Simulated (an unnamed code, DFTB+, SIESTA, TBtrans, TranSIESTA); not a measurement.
# Green-function transport: 1,2-ethanediamine between two Ag chains (relaxed at zero bias, lead layers held), part 3 of 5

A study of how the conductance of 1,2-ethanediamine between two Ag chains (relaxed at zero bias, lead layers held) changes with the level of theory. The current runs along the third cell vector; the first and last atoms are layers of the leads.

SIESTA 5.4.2, the unnamed code, TranSIESTA 5.4.2, TBtrans 5.4.2 and DFTB+ 25.1; PBE, numerical atomic orbitals (DZP), PseudoDojo norm-conserving files converted to PSML; other levels are named step by step (the session's first sound run).

So far, transmission at the Fermi level: step 3 (the same cell by plane waves) 0.0162.

**5. The junction at zero bias, case PBE, DZP**

This step: PBE, numerical atomic orbitals (DZP), PseudoDojo norm-conserving files converted to PSML; open system by non-equilibrium Green functions (TranSIESTA 5.4.2).

System of this step: 1,2-ethanediamine between two Ag chains as built, then relaxed. The cell holds 22 atoms: 10 Ag, 2 N, 8 H and 2 C. Cell: a = 9.000 Å, b = 9.000 Å, c = 31.655 Å, α = 90.0°, β = 90.0°, γ = 90.0°. Regions: left electrode layer, 3 atoms (3 Ag); scattering region, 16 atoms (4 Ag, 2 N, 8 H and 2 C); right electrode layer, 3 atoms (3 Ag). Vacuum lies along a and b. The structure's axis is c.

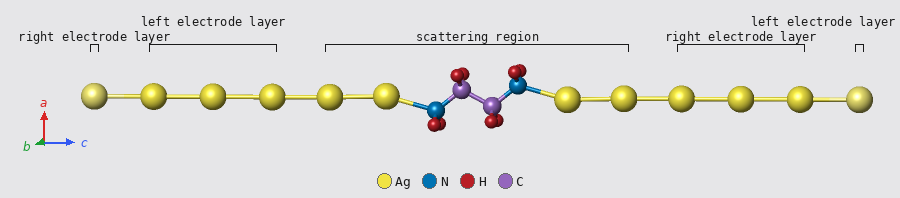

The cell of this step (silver yellow, nitrogen blue, hydrogen red, carbon purple). Some periodic images of atoms are drawn too.

The scattering region is made self-consistent with the leads attached; the density comes from a contour in the complex plane, and the charge is free to flow in or out.

Contents of DEV.fdf:

```
SystemLabel DEV
NumberOfAtoms 22
NumberOfSpecies 4
%block ChemicalSpeciesLabel
  1 47 Ag
  2 7 N
  3 1 H
  4 6 C
%endblock ChemicalSpeciesLabel
LatticeConstant 1.0 Ang
%block LatticeVectors
  9.000000 0.000000 0.000000
  0.000000 9.000000 0.000000
  0.000000 0.000000 31.654502
%endblock LatticeVectors
AtomicCoordinatesFormat Ang
%block AtomicCoordinatesAndAtomicSpecies
  4.500000 4.500000 1.330000 1
  4.500000 4.500000 3.990000 1
  4.500000 4.500000 6.650000 1
  4.502420 4.500000 9.234335 1
  4.559561 4.499999 11.763084 1
  3.937212 4.500360 13.990279 2
  3.316960 5.327979 14.024063 3
  3.316755 3.671692 14.024108 3
  5.525519 5.395346 15.062172 3
  5.525496 3.604738 15.062209 3
  4.859646 4.499896 15.144773 4
  4.140353 4.500025 16.509727 4
  3.474489 3.604722 16.592305 3
  3.474510 5.395324 16.592314 3
  5.683152 3.671843 17.630412 3
  5.683124 5.328111 17.630429 3
  5.062810 4.500063 17.664229 2
  4.440439 4.500000 19.891420 1
  4.497580 4.500000 22.420167 1
  4.500000 4.500000 25.004502 1
  4.500000 4.500000 27.664502 1
  4.500000 4.500000 30.324502 1
%endblock AtomicCoordinatesAndAtomicSpecies
XC.Functional GGA
XC.Authors PBE
PAO.BasisSize DZP
PAO.EnergyShift 0.01 Ry
PAO.SplitNorm 0.15
Mesh.Cutoff 300 Ry
ElectronicTemperature 300 K
Spin non-polarized
MaxSCFIterations 200
SCF.MustConverge true
SCF.DM.Tolerance 0.002
SCF.H.Tolerance 0.03 eV
TS.SCF.DM.Tolerance 0.0001
TS.SCF.H.Tolerance 2.205e-04 Ry
SCF.Mixer.Method Pulay
SCF.Mixer.Weight 0.1
SCF.Mixer.History 10
WriteMullikenPop 1
%block kgrid.MonkhorstPack
  1 0 0 0.0
  0 1 0 0.0
  0 0 5 0.0
%endblock kgrid.MonkhorstPack
%block TS.Elecs
  Left
  Right
%endblock TS.Elecs
%block TS.Elec.Left
  HS ELEC.TSHS
  DM-init bulk
  chemical-potential Left
  semi-inf-direction -A3
  electrode-position 1
  bulk true
  Eta 0.0001 eV
  Out-of-core true
  tbt.Out-of-core false
%endblock TS.Elec.Left
%block TS.Elec.Right
  HS ELEC.TSHS
  DM-init bulk
  chemical-potential Right
  semi-inf-direction +A3
  electrode-position end -1
  bulk true
  Eta 0.0001 eV
  Out-of-core true
  tbt.Out-of-core false
%endblock TS.Elec.Right
%block TS.ChemPots
  Left
  Right
%endblock TS.ChemPots
%block TS.ChemPot.Left
  mu V/2
  contour.eq
    begin
      C-Left
      T-Left
    end
%endblock TS.ChemPot.Left
%block TS.Contour.C-Left
  part circle
  from -110.0 eV + V/2 to -10 kT + V/2
  points 40
  method g-legendre
%endblock TS.Contour.C-Left
%block TS.Contour.T-Left
  part tail
  from prev to inf
  points 10
  method g-fermi
%endblock TS.Contour.T-Left
%block TS.ChemPot.Right
  mu -V/2
  contour.eq
    begin
      C-Right
      T-Right
    end
%endblock TS.ChemPot.Right
%block TS.Contour.C-Right
  part circle
  from -110.0 eV - V/2 to -10 kT - V/2
  points 40
  method g-legendre
%endblock TS.Contour.C-Right
%block TS.Contour.T-Right
  part tail
  from prev to inf
  points 10
  method g-fermi
%endblock TS.Contour.T-Right
TS.Elecs.Neglect.Principal true
TS.Contours.Eq.Pole 2.5 eV
%block TS.Contours.nEq
  neq
%endblock TS.Contours.nEq
%block TS.Contour.nEq.neq
  part line
  from -|V|/2 - 5 kT to |V|/2 + 5 kT
  delta 0.02 eV
  method mid-rule
%endblock TS.Contour.nEq.neq
SaveElectrostaticPotential true
DM.UseSaveDM true
SolutionMethod transiesta
TS.Voltage 0 eV
TS.SCF.dQ.Converge false
TS.Contours.nEq.Eta 0.005 eV
```

On the command line:

```sh
> OMP_NUM_THREADS=1 mpirun -n 2 siesta DEV.fdf > dzp.scf0.out
```

The log of the run:

```text
[set-up: chosen lines alone; mixer, timer, moment and ruler lines and repeats of a warning are left out throughout]
                           *  WELCOME TO SIESTA  *
reinit: Reading from file DEV.fdf
reinit: System Label: DEV
Semicore shell(s) with  8 electrons included in the valence for Ag
# WARNING: This information might be incomplete!
siesta: System type = chain
initatomlists: Number of atoms, orbitals, and projectors:     22   282   252
redata: Spin configuration                          = none
redata: Mesh Cutoff                                 =   300.0000 Ry
redata: Max. number of SCF Iter                     =      200
Total number of electrons:   216.000000
siesta: k-grid: Number of k-points = 3
ts: Voltage                                         =    0.0000 Volts
ts: Electronic temperature                          =  300.000000 K
ts: Solution method                                 =    BTD
ts:           >> Electrodes <<
ts: >> Left
ts:   Semi-infinite direction for electrode         = negative wrt. E3
ts:   Chemical shift                                =    0.000000 eV
ts:   Electronic temperature                        =  300.000000 K
ts:   Bulk H, S in electrode region                 =    T
ts: >> Right
ts:   Semi-infinite direction for electrode         = positive wrt. E3
ts:   Chemical shift                                =    0.000000 eV
ts:   Electronic temperature                        =  300.000000 K
ts:   Bulk H, S in electrode region                 =    T
ts:            >> Residual contour <<
ts:    Number of poles                              =   16
ts:          >> Equilibrium contour <<
 Left principal cell is perfect!
 Right principal cell is perfect!
Attempting to read DM, EDM from TSDE file... Failed...
Attempting to read DM from file... Failed...
transiesta: Initialization run using siesta
InitMesh: MESH = 96 x 96 x 360 = 3317760
InitMesh: Mesh cutoff (required, used) =   300.000   314.456 Ry
[...]
iscf     Eharris(eV)        E_KS(eV)     FreeEng(eV)     dDmax    Ef(eV) dHmax(eV)
   scf:    1   -43043.632397   -43121.970645   -43122.047337  1.840483 -2.108617 17.130666
   scf:    2   -43179.443948   -43154.535711   -43154.536043  0.997614 -3.063354 12.859051
   scf:    3   -43171.695466   -43164.789709   -43164.789757  0.458329 -3.774511  4.724177
   scf:    4   -43168.299306   -43166.729247   -43166.729297  0.125380 -3.932877  2.584989
   scf:    5   -43167.916180   -43167.445588   -43167.445647  0.102051 -4.046868  0.798491
   scf:    6   -43167.543438   -43167.549115   -43167.549209  0.068051 -4.172993  0.419331
   scf:    7   -43167.578645   -43167.568256   -43167.568343  0.017585 -4.161168  0.134631
   scf:    8   -43167.574360   -43167.571835   -43167.571924  0.015803 -4.170079  0.034798
   scf:    9   -43167.572474   -43167.572219   -43167.572308  0.002729 -4.170427  0.037239
   scf:   10   -43167.572400   -43167.572377   -43167.572464  0.001867 -4.177711  0.032909
   scf:   11   -43167.572434   -43167.572421   -43167.572509  0.001304 -4.181466  0.030508
   scf:   12   -43167.572371   -43167.572425   -43167.572514  0.001310 -4.181326  0.014970
SCF Convergence by DM+H criterion
max |DM_out - DM_in|         :     0.0013104405
max |H_out - H_in|      (eV) :     0.0149700348
SCF cycle converged after 12 iterations
[...]
*  WELCOME TO TRANSIESTA  *
[...]
transiesta: Initializing bulk DM in electrodes.
[...]
transiesta: Charge distribution, target =    216.00000
Total charge                  [Q]  :    215.90461
Device                        [D]  :    101.63003
Left                          [E1] :    56.64804
Left                 / device [C1] :     0.31327
Right                         [E2] :    56.64804
Right                / device [C2] :     0.31327
Other                         [O]  :      0.35196
Excess charge                [dQ]  : -9.53875E-02
ts-q:         D        E1        C1        E2        C2         dQ
ts-q:   101.855    56.648     0.331    56.648     0.331  0.165E+00
[...]
iscf     Eharris(eV)        E_KS(eV)     FreeEng(eV)     dDmax    Ef(eV) dHmax(eV)
ts-scf:    1   -51568.545696   -51565.188298   -51565.188298  0.101670 -4.181326  1.235662
ts-q:   101.772    56.648     0.318    56.648     0.318  0.560E-01
ts-scf:    2   -51563.297080   -51564.280760   -51564.280760  0.027865 -4.181326  0.611872
ts-q:   101.696    56.648     0.303    56.648     0.303 -0.497E-01
ts-scf:    3   -51562.080700   -51563.223873   -51563.223873  0.025281 -4.181326  0.123554
ts-q:   101.690    56.648     0.302    56.648     0.302 -0.591E-01
ts-scf:    4   -51562.958953   -51563.094695   -51563.094695  0.003633 -4.181326  0.100312
ts-q:   101.683    56.648     0.302    56.648     0.302 -0.654E-01
ts-scf:    5   -51562.801360   -51562.950495   -51562.950495  0.008527 -4.181326  0.037792
ts-q:   101.669    56.648     0.303    56.648     0.303 -0.760E-01
ts-scf:    6   -51562.840588   -51562.899341   -51562.899341  0.006288 -4.181326  0.053731
ts-q:   101.681    56.648     0.304    56.648     0.304 -0.621E-01
ts-scf:    7   -51563.147448   -51563.018793   -51563.018793  0.005209 -4.181326  0.027708
ts-q:   101.678    56.648     0.304    56.648     0.304 -0.671E-01
ts-scf:    8   -51562.906472   -51562.964362   -51562.964362  0.001191 -4.181326  0.011453
ts-q:   101.677    56.648     0.304    56.648     0.304 -0.664E-01
ts-scf:    9   -51563.006492   -51562.985194   -51562.985194  0.000946 -4.181326  0.006757
ts-q:   101.677    56.648     0.304    56.648     0.304 -0.673E-01
ts-scf:   10   -51562.953548   -51562.969672   -51562.969672  0.000480 -4.181326  0.002108
ts-q:   101.677    56.648     0.304    56.648     0.304 -0.672E-01
ts-scf:   11   -51562.971469   -51562.970548   -51562.970548  0.000073 -4.181326  0.001891
SCF Convergence by DM+H criterion
max |DM_out - DM_in|         :     0.0000727149
max |H_out - H_in|      (eV) :     0.0018908353
     Q(TS) - Q(dev)          :    -0.0672408404
SCF cycle converged after 11 iterations
[...]
siesta: E_KS(eV) =           -43168.7193
[...]
Max    1.397019    constrained
[...]
Max    1.397019    constrained
[...]
transiesta: Charge distribution, target =    216.00000
Total charge                  [Q]  :    215.93276
Device                        [D]  :    101.67735
Left                          [E1] :    56.64804
Left                 / device [C1] :     0.30368
Right                         [E2] :    56.64804
Right                / device [C2] :     0.30368
Other                         [O]  :      0.35196
Excess charge                [dQ]  : -6.72408E-02
[...]
siesta: Final energy (eV):
siesta:  Band Struct. =   -6464.245346
siesta:       Kinetic =   15256.123740
siesta:       Hartree =   33273.704348
siesta:         Edftu =       0.000000
siesta:       Eso     =       0.000000
siesta:    Ext. field =       0.000000
siesta:         Exch. =   -6302.265824
siesta:         Corr. =    -363.308906
siesta:     Bulk bias =       0.000000
siesta:   Exch.-corr. =   -6665.574730
siesta:  Ion-electron =  -82579.093565
siesta:       Ion-ion =   -2453.879084
siesta:       Ekinion =       0.000000
siesta: D3 dispersion =       0.000000
siesta:         Total =  -43168.719291
ts:         E-dN  =       0.000000
ts:     Band Stru =   -2834.264829
ts:       Kinetic =    6536.259557
ts:      Ion-elec =  -82253.480639
ts:         Total =  -51562.970548
siesta:         Fermi =      -4.181326
siesta: Atomic forces (eV/Ang):
siesta:      1   -0.000010    0.000000    0.000498
siesta:      2   -0.001795    0.000001    0.201966
siesta:      3    0.022275   -0.000009    0.689364
siesta:      4   -0.001920   -0.000018   -1.397003
siesta:      5    0.003276    0.000089    0.010194
siesta:      6   -0.012062   -0.035883   -0.040331
siesta:      7   -0.037598    0.026949   -0.033915
siesta:      8   -0.016128    0.004897   -0.037626
siesta:      9   -0.019026   -0.008111   -0.029795
siesta:     10   -0.016425    0.001649   -0.032141
siesta:     11   -0.024663    0.011332   -0.014938
siesta:     12    0.025286   -0.000812    0.015269
siesta:     13    0.017632    0.004870    0.031379
siesta:     14    0.017588   -0.004568    0.030655
siesta:     15    0.025645   -0.009134    0.036055
siesta:     16    0.029194    0.014236    0.035481
siesta:     17    0.010540   -0.005595    0.039981
siesta:     18   -0.003265    0.000014   -0.010220
siesta:     19    0.001919   -0.000003    1.397019
siesta:     20   -0.022276   -0.000001   -0.689366
siesta:     21    0.001795    0.000000   -0.201963
siesta:     22    0.000010    0.000000   -0.000499
siesta: ----------------------------------------
siesta:    Tot   -0.000008   -0.000098    0.000063
[...]
WARNING: BASIS_ENTHALPY and BASIS_HARRIS_ENTHALPY files are deprecated. They will be removed in future releases.
[...]
Mulliken Atomic Populations:
Atom #   charge [q] valence [e]  Species
     1     0.000000   19.000000  Ag
     2    -0.001577   19.001577  Ag
     3     0.025715   18.974285  Ag
     4    -0.129951   19.129951  Ag
     5    -0.034283   19.034283  Ag
     6     0.329826    4.670174  N
     7    -0.099324    1.099324  H
     8    -0.099048    1.099048  H
     9    -0.159171    1.159171  H
    10    -0.159197    1.159197  H
    11     0.360628    3.639372  C
    12     0.360639    3.639361  C
    13    -0.159189    1.159189  H
    14    -0.159181    1.159181  H
    15    -0.099174    1.099174  H
    16    -0.099216    1.099216  H
    17     0.329836    4.670164  N
    18    -0.034282   19.034282  Ag
    19    -0.129950   19.129950  Ag
    20     0.025715   18.974285  Ag
    21    -0.001577   19.001577  Ag
    22    -0.000000   19.000000  Ag
--------------------
 Total     0.067241
[...]
dhscf: Vacuum level (max, mean) =    0.053040   -0.577566 eV
[...]
Job completed
Job completed
```

This step gave:

```
orbitals                         : 282
excess charge of the open region : -0.0672 e
```

The open region is not held to a fixed charge; it ends 0.067 electron under neutrality, which can shift levels.

**6. Transmission at zero bias, case PBE, DZP**

This step: PBE, numerical atomic orbitals (DZP), PseudoDojo norm-conserving files converted to PSML; open system by non-equilibrium Green functions (TBtrans 5.4.2).

With the Hamiltonian fixed, the transmission follows on an energy grid along the real axis; no further self-consistency is needed.

Contents of TBT.fdf:

```
TS.Voltage 0 eV
%block TBT.k
  1 0 0 0.0
  0 1 0 0.0
  0 0 1 0.0
%endblock TBT.k
%block TBT.Contour.line
  from -2.0125 eV to 2.0125 eV
  delta 0.025 eV
  method mid-rule
%endblock TBT.Contour.line
TBT.T.Bulk true
TBT.DOS.Gf true
TBT.T.Eig 3
TBT.Elecs.Eta 0.0001 eV
TBT.DOS.A true
TBT.Current.Orb true
%include DEV.fdf
```

On the command line:

```sh
> OMP_NUM_THREADS=1 mpirun -n 2 tbtrans TBT.fdf > dzp.tbt0.out
```

The log of the run:

```text
[set-up: chosen lines alone; mixer, timer, moment and ruler lines and repeats of a warning are left out throughout]
                           *  WELCOME TO TBtrans  *
reinit: Reading from file TBT.fdf
reinit: System Label: DEV
tbt: Number of transport k-points = 1
tbt: Electronic temperature (reference)             =  300.0000 K
tbt: No applied bias
tbt:           >> Electrodes <<
tbt: >> Left
tbt:   Chemical shift                               =    0.000000 eV
tbt:   Electronic temperature                       =  300.000000 K
tbt:   Electrode self-energy imaginary Eta          =  0.1000E-03 eV
tbt: >> Right
tbt:   Chemical shift                               =    0.000000 eV
tbt:   Electronic temperature                       =  300.000000 K
tbt:   Electrode self-energy imaginary Eta          =  0.1000E-03 eV
ts:              >> TBtrans contour <<
 Left principal cell is perfect!
 Right principal cell is perfect!
Region (16): [A]-device
  [ 4 -- 19 ]
  [ 1 -- 3 ]
  [ 4 -- 5 ]
  [ 20 -- 22 ]
  [ 18 -- 19 ]
Region (4): [TRI] device region
tbt: Estimated file size of DEV.TBT.nc: 10.994 MB
[...]
Currents (ensure entire Fermi function window):
Left -> Right, V [V] / I [A]:  0.00000     V /  0.00000     A
Left -> Right, V [V] / P [W]:  0.00000     V /  0.00000     W
```

Numbers from this step:

```
transmission at the Fermi level : 0.01214
open channels of the lead       : 0.9997
conductance                     : 0.01216 G₀
thermopower                     : 2.779 μV/K
```

One spin; set to 0 where a lead has no channel. Table of transmission by energy, zero at the Fermi level:

```csv
energy (eV),transmission
-2.000,0.00555
-1.800,0.00345
-1.625,0.0425
-1.600,3.6e-5
-1.400,0
-1.200,0
-1.000,0.0327
-0.950,0.0364
-0.800,0.0301
-0.600,0.0209
-0.400,0.0161
-0.200,0.0135
0.000,0.0121
0.200,0.0116
0.400,0.0115
0.600,0.0119
0.800,0.0127
1.000,0.0139
1.200,0.0156
1.400,0.0181
1.600,0.0215
1.800,0.0266
2.000,0.0345
```

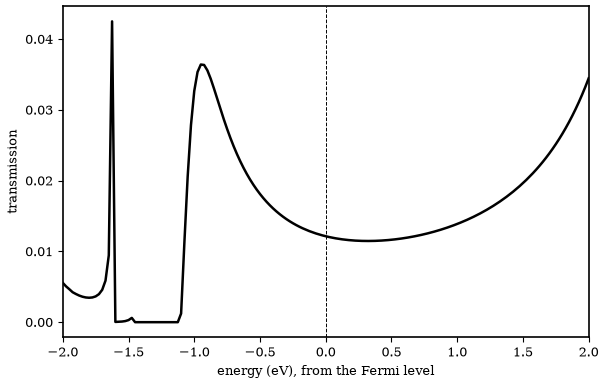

Transmission, plotted against energy.

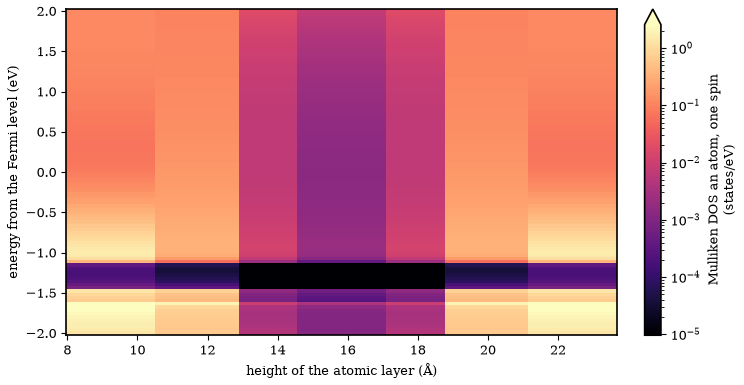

Mulliken DOS an atom, one spin over height of the atomic layer and energy from the Fermi level.

One spin. Table of open channels of the lead by energy, zero at the Fermi level:

```csv
energy (eV),open channels of the lead
-2.0000,3.00
-1.7500,3.00
-1.5000,0.998
-1.2500,3.7e-9
-1.0000,0.999
-0.7500,0.999
-0.5000,0.999
-0.2500,1.000
0.0000,1.000
0.2500,1.000
0.5000,1.000
0.7500,1.000
1.0000,1.000
1.2500,1.000
1.5000,1.000
1.7500,1.000
2.0000,1.000
```

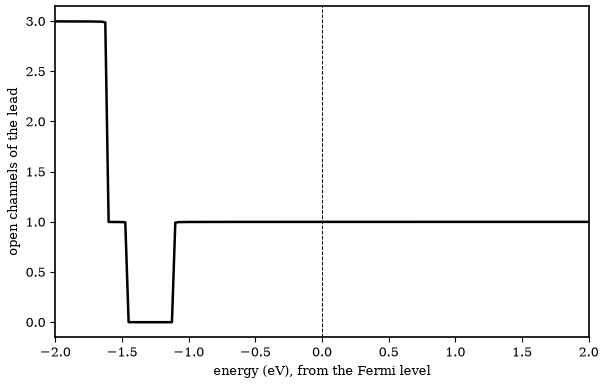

Open channels of the lead against energy.

Eigenchannel transmission against energy, zero at the Fermi level:

```csv
energy (eV),channel 1,channel 2,channel 3
-2.000,0.00554,1.0e-5,1.2e-6
-1.800,0.00345,1.6e-6,1.9e-7
-1.600,3.6e-5,7.0e-8,4.1e-11
-1.400,4.0e-11,2.2e-12,2.4e-14
-1.200,4.8e-11,6.1e-14,1.9e-14
-1.000,0.0327,5.9e-15,2.3e-15
-0.800,0.0301,1.1e-15,4.6e-16
-0.600,0.0209,2.9e-16,1.3e-16
-0.400,0.0161,9.9e-17,4.4e-17
-0.200,0.0135,6.0e-17,4.1e-17
0.000,0.0121,5.5e-17,2.2e-17
0.200,0.0116,3.9e-17,1.3e-17
0.400,0.0115,3.8e-17,7.8e-18
0.600,0.0119,4.1e-17,8.2e-18
0.800,0.0127,2.8e-17,4.1e-18
1.000,0.0139,3.6e-17,5.4e-18
1.200,0.0156,2.6e-17,2.8e-18
1.400,0.0181,2.8e-17,7.4e-18
1.600,0.0215,3.1e-17,3.3e-18
1.800,0.0266,4.2e-17,1.3e-17
2.000,0.0345,6.5e-17,3.8e-17
```

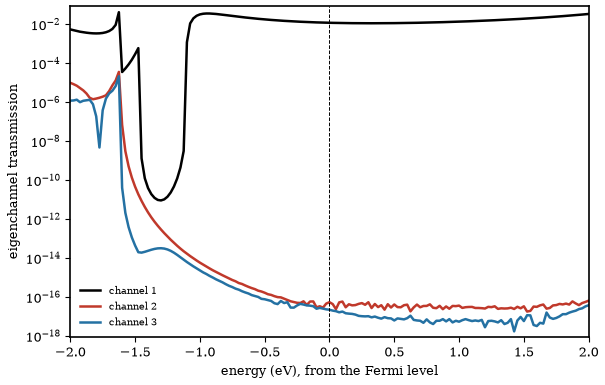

Eigenchannel transmission, plotted against energy.

The conductance is 0.0122 G0. At the Fermi level one eigenchannel carries it, with T = 0.012. The thermopower is positive, since T(E) falls through the Fermi level. By hand: With G0 = 2e²/h = 77.48 µS, G = 0.0122 × 77.48 µS = 0.942 µS, a resistance of 1.06 MΩ. Mott's formula S = −(π²k²T/3e) d ln T/dE has the factor 7.33 µV/K × eV at 300 K; T(−0.05 eV) = 0.01239 and T(+0.05 eV) = 0.01194 give a slope of -0.375 per eV and S ≈ 2.75 µV/K, against 2.78 from the full integral.

**7. Self-consistent junction, 0 V, case basis SZ**

This step: PBE, numerical atomic orbitals (SZ), PseudoDojo norm-conserving files converted to PSML; open system by non-equilibrium Green functions (TranSIESTA 5.4.2).

Changed here: basis SZ. A smaller basis is cheaper as a rule and a larger one more complete; the conductance shows what that is worth. The electrode was run again at this level first.

Changes to DEV.fdf since step 5:

```diff
@@ -42,3 +42,3 @@
 XC.Authors PBE
-PAO.BasisSize DZP
+PAO.BasisSize SZ
 PAO.EnergyShift 0.01 Ry
```

On the command line:

```sh
> OMP_NUM_THREADS=1 mpirun -n 2 siesta DEV.fdf > szp.scf0.out
```

The log of the run:

```text
[...]
initatomlists: Number of atoms, orbitals, and projectors:     22   124   252
siesta: k-grid: Number of k-points = 3
ts: Voltage                                         =    0.0000 Volts
Attempting to read DM, EDM from TSDE file... Failed...
Attempting to read DM from file... Failed...
InitMesh: MESH = 96 x 96 x 360 = 3317760
[...]
iscf     Eharris(eV)        E_KS(eV)     FreeEng(eV)     dDmax    Ef(eV) dHmax(eV)
[...]
ts-scf:    6   -51716.934530   -51716.929673   -51716.929673  0.001305 -2.485596  0.016997
[...]
ts-q:   101.740    56.775     0.152    56.775     0.152 -0.181E+00
ts-scf:    9   -51716.927586   -51716.927661   -51716.927661  0.000017 -2.485596  0.000144
[...]
SCF Convergence by DM+H criterion
max |DM_out - DM_in|         :     0.0000167682
max |H_out - H_in|      (eV) :     0.0001442018
     Q(TS) - Q(dev)          :    -0.1811926317
SCF cycle converged after 9 iterations
Total charge                  [Q]  :    215.81881
Excess charge                [dQ]  : -1.81193E-01
siesta:         Total =  -43138.571779
siesta:         Fermi =      -2.485596
dhscf: Vacuum level (max, mean) =    0.040399   -0.605737 eV
Job completed
```

Numbers from this step:

- orbitals: 124
- excess charge of the open region: -0.181 e

The open region is not held to a fixed charge; it ends 0.18 electron under neutrality, which is much: levels can be shifted. The largest force on an atom between the electrode layers and over 3 Å from them is 3.4 eV/Å.

(Part 3 of 5 ends here.)

[Logs are printed without paths, hosts, clocks, repeated set-up lines and the standing remarks that a program may print on its own settings, such as how far it seeks lower states.]

[Hosts, paths, dates, database ids (printed as entryN), source tags and the programs' standing remarks are cut or masked in the printed files.]

[The hand estimate by Mott's formula is printed only where it lies within 25 % of the full integral.]
